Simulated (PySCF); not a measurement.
## Run report: C5H10NOSi (charge +1), NMR shielding calculation

C5H10NOSi, charge +1, computed with GIAO PBE0/pcSseg-1 NMR shielding, non-relativistic, gas phase (PySCF 2.14.0).

The geometry comes from this level: GFN2-xTB, NEB image 8 of 0 to 8. It belongs to a series of runs on one base structure; here: NEB image 8 of 0 to 8. Figures and captions count atoms from 1; the log counts them from 0 in places.

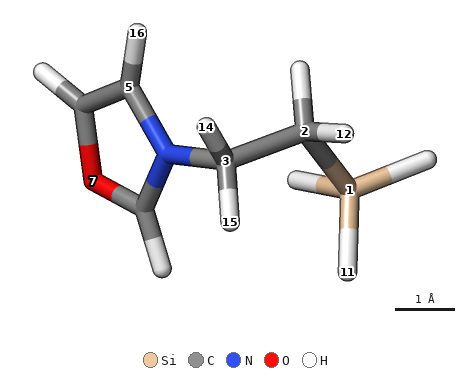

Fig. 1: The input geometry (stick view, seen at a tilt; atoms are numbered from 1 in the order of the input).

**Input**
```
{"job": {"kind": "nmr", "xc": "PBE0", "basis": "pcSseg-1", "pop": false}, "charge": 1, "multiplicity": 1}
Si    -2.133600     0.093900    -0.952400
C     -1.491500    -0.291400     0.822300
C     -0.281300     0.529800     1.269600
N      0.873700     0.233600     0.452300
C      1.681400    -0.864300     0.580800
C      2.589900    -0.784200    -0.425500
O      2.332500     0.322900    -1.137100
C      1.304100     0.908200    -0.596600
H     -1.048900    -0.303300    -1.866400
H     -3.348400    -0.667700    -1.168500
H     -2.291700     1.546100    -1.017200
H     -2.288800    -0.084300     1.534200
H     -1.263300    -1.352700     0.922800
H     -0.021600     0.300200     2.306600
H     -0.497000     1.596000     1.186000
H      1.559100    -1.592500     1.356800
H      3.414000    -1.408000    -0.714200
H      0.902700     1.824000    -0.991700
```

The first line tells a small driver script what to run in PySCF; the rest is the geometry in Å.

Launch command:
```bash
OMP_NUM_THREADS=1 python <driver script> task.json out
```

**Output**
```
coarse grid: 15408 points
cycle   1  E = -615.0777523307  dE =  1.655e+00  |g| = 5.200e-01  |ddm| = 3.762e+00
cycle   2  E = -615.0095104537  dE =  6.824e-02  |g| = 7.978e-01  |ddm| = 9.699e-01
cycle   3  E = -615.1361957626  dE = -1.267e-01  |g| = 1.177e-01  |ddm| = 5.464e-01
cycle   4  E = -615.1383092362  dE = -2.113e-03  |g| = 5.640e-02  |ddm| = 1.157e-01
cycle   5  E = -615.1390321835  dE = -7.229e-04  |g| = 1.499e-02  |ddm| = 5.423e-02
cycle   6  E = -615.1390810576  dE = -4.887e-05  |g| = 4.963e-03  |ddm| = 1.515e-02
cycle   7  E = -615.1390866392  dE = -5.582e-06  |g| = 1.133e-03  |ddm| = 4.291e-03
final grid: 143888 points
cycle   8  E = -615.1943817313  dE = -3.314e-05  |g| = 1.102e-02  |ddm| = 2.892e-02
cycle   9  E = -615.1943443233  dE =  3.741e-05  |g| = 1.778e-02  |ddm| = 1.766e-02
cycle  10  E = -615.1944052254  dE = -6.090e-05  |g| = 2.533e-03  |ddm| = 1.170e-02
cycle  11  E = -615.1944066238  dE = -1.398e-06  |g| = 4.040e-04  |ddm| = 1.907e-03
cycle  12  E = -615.1944066541  dE = -3.034e-08  |g| = 1.400e-04  |ddm| = 3.447e-04
cycle  13  E = -615.1944066584  dE = -4.251e-09  |g| = 3.746e-05  |ddm| = 1.297e-04
cycle  14  E = -615.1944066587  dE = -2.806e-10  |g| = 1.318e-05  |ddm| = 3.717e-05
```

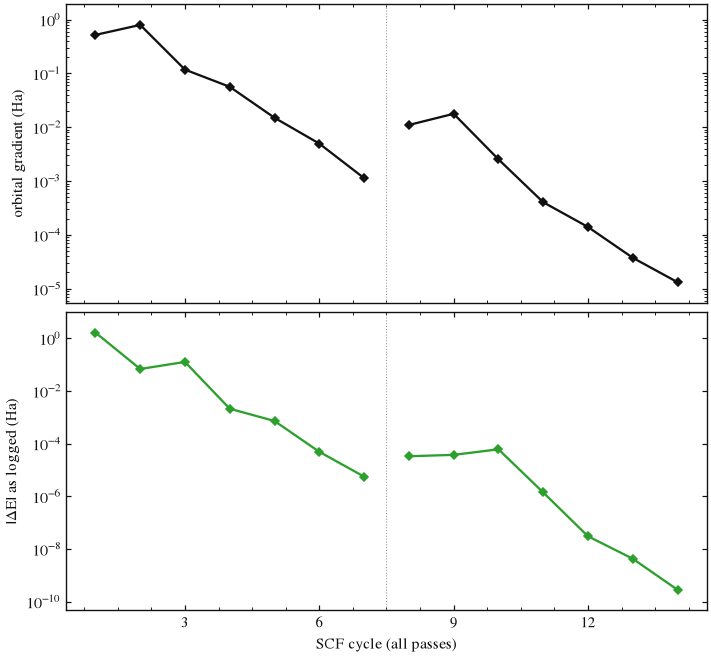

Fig. 2: Convergence of the self-consistent field: orbital gradient and size of the energy change against the SCF cycle. The dotted line marks the change from a coarse to the final integration grid. The first 7 cycles use a coarse grid, the final grid takes over at cycle 8, and the field converges after 14 cycles in all.

```
converged SCF energy = -615.1944066587

GIAO shielding tensors (ppm)
atom      isotropic    diamagn.    paramagn.     s11        s22        s33       span
  0 Si     425.371     880.630    -455.259    392.181    430.681    453.252     61.071
  1 C      172.699     253.701     -81.002    157.964    169.020    191.113     33.149
  2 C      136.134     248.657    -112.523    106.441    138.087    163.874     57.433
  3 N       32.438     335.028    -302.590    -87.150      6.777    177.687    264.838
  4 C       55.825     252.131    -196.306    -27.890     59.422    135.943    163.834
  5 C       32.965     257.786    -224.822    -47.817     37.196    109.515    157.332
  6 O        7.659     395.218    -387.559   -155.220    -88.069    266.264    421.484
  7 C       30.024     256.273    -226.249    -25.917     15.670    100.319    126.236
  8 H       28.455      31.338      -2.883     23.929     29.668     31.767      7.838
  9 H       27.403      28.556      -1.153     23.580     24.750     33.879     10.299
 10 H       27.745      29.854      -2.109     24.721     25.655     32.859      8.138
 11 H       30.046      29.733       0.313     24.820     27.283     38.034     13.214
 12 H       30.425      32.645      -2.221     25.281     29.616     36.378     11.097
 13 H       26.738      29.770      -3.032     21.866     25.808     32.539     10.673
 14 H       27.287      31.350      -4.063     23.395     26.295     32.171      8.776
 15 H       23.869      30.333      -6.463     20.700     23.890     27.018      6.318
 16 H       23.151      28.167      -5.016     19.979     24.082     25.391      5.412
 17 H       22.994      30.578      -7.584     19.273     23.590     26.118      6.845
```

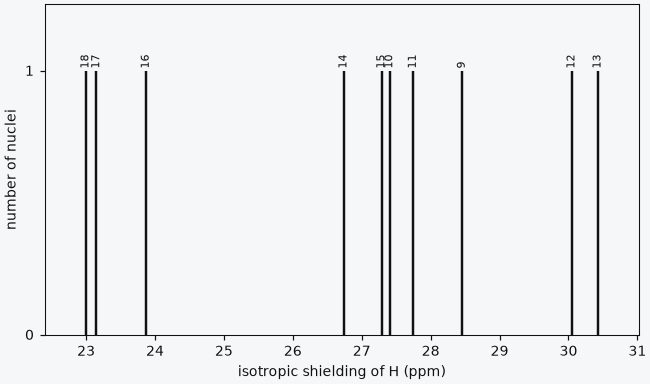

Fig. 3: Isotropic shieldings of the hydrogen nuclei in this fixed geometry, labelled by atom number; shielding grows to the right, so chemical shift grows to the left. The least shielded is H18 (23.0 ppm), the most shielded H13 (30.4 ppm).

**Results in brief**

| quantity | value |
| --- | --- |
| outcome | converged |
| total energy | −615.194407 hartree |
| HOMO | −12.82 eV |
| LUMO | −6.09 eV |
| isotropic shielding, Si | 425.4 ppm |
| isotropic shielding, C | 30.0 to 172.7 ppm |
| isotropic shielding, N | 32.4 ppm |
| isotropic shielding, O | 7.7 ppm |
| isotropic shielding, H | 23.0 to 30.4 ppm |
| hardware | 1 CPU thread, shared host |
| wall time | 82 s |
| peak memory | 0.91 GiB |

Hardware used: one thread of Intel Xeon at 2.5 GHz. The machine was shared with other jobs.
